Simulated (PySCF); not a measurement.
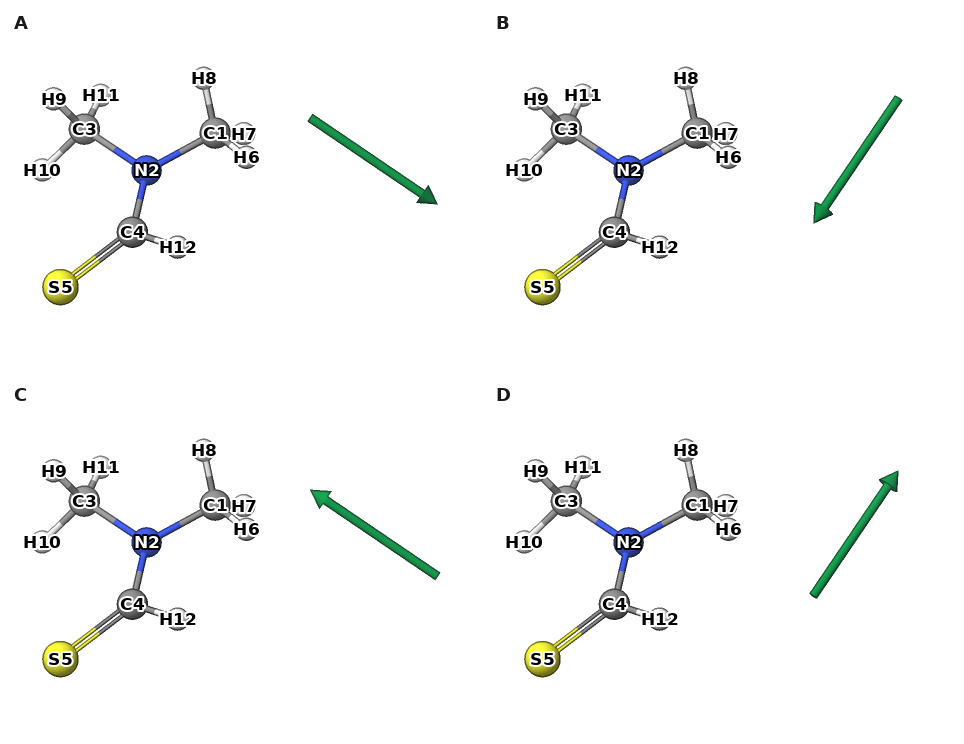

The same molecule four times, each with an arrow. Geometry: a frame of a GFN2-xTB molecular-dynamics simulation, not a minimum. Method: PBE0/def2-SVPD, gas phase (PySCF 2.14.0).

Which arrow points along the dipole moment, from the negative to the positive end?

D. The dipole moment is 4.91 D; it points from the side of S5 to the side of H8 (the outermost atoms at the two ends).

Run time: the TDDFT PBE0/def2-SVPD run behind this (12 atoms in its input) took 33 s on one thread (processor not recorded).
